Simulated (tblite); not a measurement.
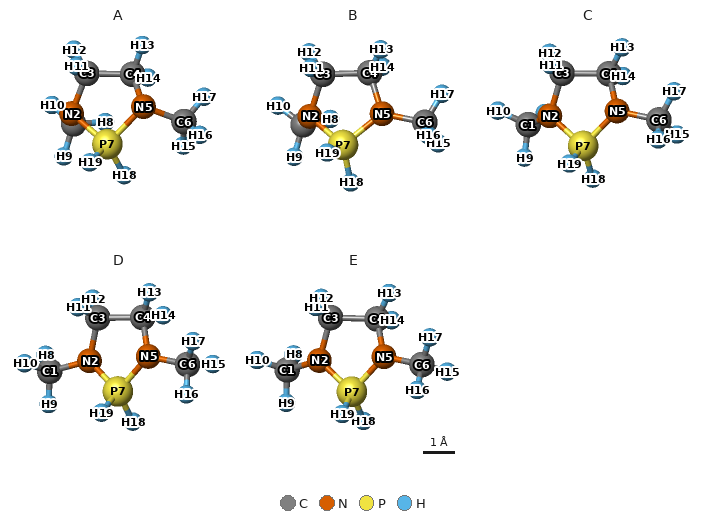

5 geometries from one relaxation of C4H12N2P (charge +1), in shuffled order. The picture is a ball-and-stick view, seen at a tilt.

The calculation used tblite 0.8.0, GFN2-xTB geometry optimisation, gas phase. 

Q: Order the frames from highest to lowest energy.

A: A, B, C, E, D. They are steps 0, 38, 56, 67, 120, at +1.279 eV, +0.340 eV, +0.215 eV, +0.106 eV relative to the last. The atom that moves furthest after the best rigid fit is H8 (2.00 Å). By element the largest moves are H 2.00 Å, C 0.83 Å, N 0.82 Å, P 0.65 Å. Some distances before and after: N2–P7 1.767 → 1.632 Å, N5–P7 1.754 → 1.632 Å, C1–H10 1.128 → 1.092 Å, C1–H9 1.122 → 1.089 Å. Bond angles that change, for instance: C1–N2–P7 108.3° → 124.9°, C6–N5–P7 109.0° → 124.9°, C4–N5–P7 100.3° → 110.3°. After 120 geometry steps the energy has fallen by 1.279 eV.
